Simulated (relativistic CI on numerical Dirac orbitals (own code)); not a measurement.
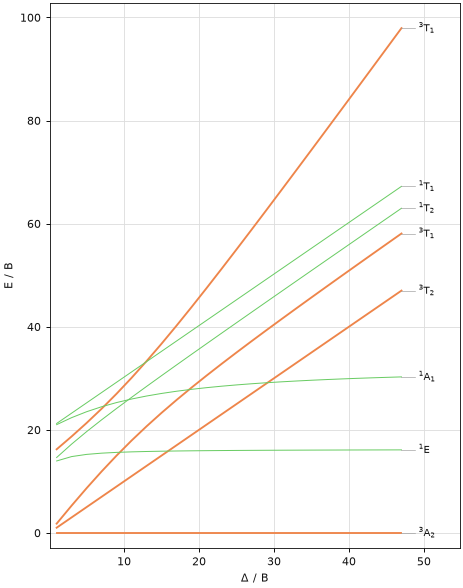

Energies of the terms of d⁸ in an octahedral field as Δ is swept, with B = 1,070 cm⁻¹, C = 4,400 cm⁻¹. Parametric ligand-field model of a d shell (Racah B and C, crystal field, no spin-orbit coupling), computed by exact diagonalisation. Parity subscripts are left off.

Q: Where does the ground state change, and which bands are spin-allowed?

A: The ground term is ³A₂ over the whole range. At Δ/B = 33.0 the lowest spin-allowed transitions from ³A₂ go to ³T₂ at 35,300 cm⁻¹ (283 nm), ³T₁ at 46,600 cm⁻¹ (214 nm) and ³T₁ at 75,300 cm⁻¹ (133 nm).
